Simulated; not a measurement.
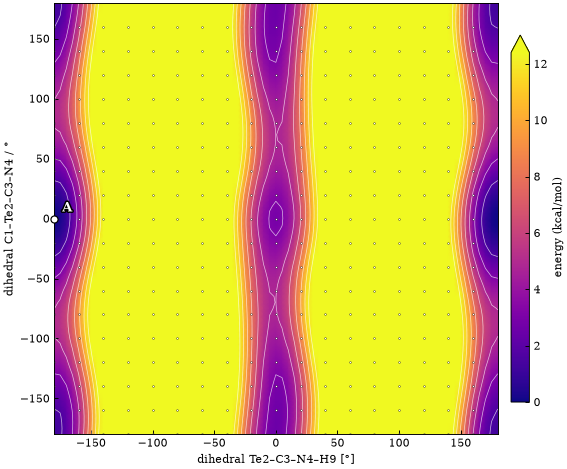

C₂H₅NTe, SMILES C[Te]C=N. First axis: dihedral Te2–C3–N4–H9. Second axis: dihedral C1–Te2–C3–N4. Nothing is relaxed (all other coordinates rigid). The scan uses an 18 × 18 grid. Points are written as (first, second). Energies are in kcal/mol, from the lowest grid point. The dihedral twists a double bond; near 90° a spin-restricted reference is unreliable. These are results of an electronic-structure code, RHF/def2-TZVP, not measurements.

In the figure: a smooth colour map with a few white contour lines, dots at the grid points, one colour for all values above the top of the scale, the point A. Between grid points the surface is interpolated.

What is the easiest way out of the well at A, and how high is the barrier?

The easiest path leads from the well at (−180°, 0°) to the well at (−180°, −180°), about 1.2 kcal/mol higher. Its highest point lies about 5 kcal/mol above the bottom of the first well on the interpolated surface, at about (180°, −85°). Seen from the upper well the barrier is about 3.8 kcal/mol. This is the barrier on the constrained surface; relaxing the other coordinates would change it.

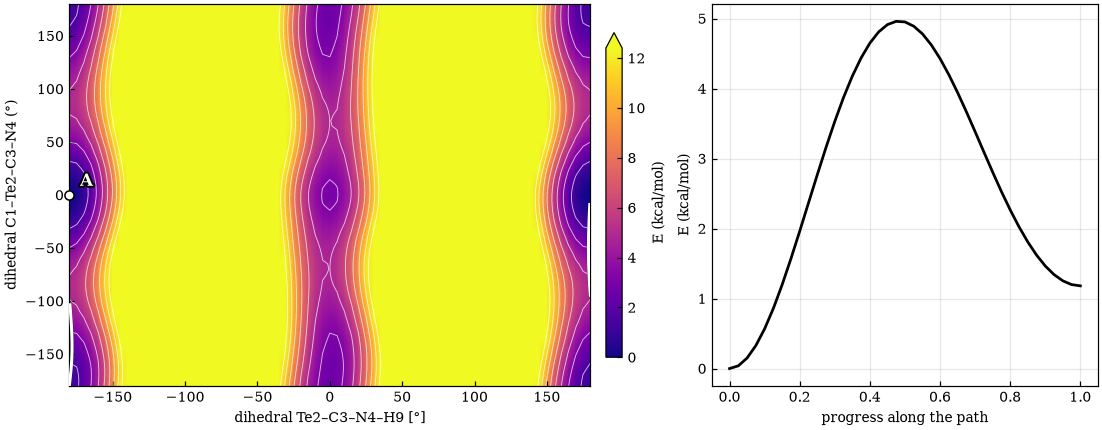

The picture shows a smooth colour map with a few white contour lines, a line along the lowest path, one colour for all values above the top of the scale, the energy along the path at the right. Between grid points the surface is interpolated.

Run time: the run behind this (9 atoms in its input) needed 32 min of wall time on one thread of Arm Neoverse V2. The command was `dft run input.yaml --threads 1 --pin off --max-ram 2560MiB --backend cpu --events-out ev --progress --plain --runs-dir out`. The host was shared, so the time is rough. The program was a development build.
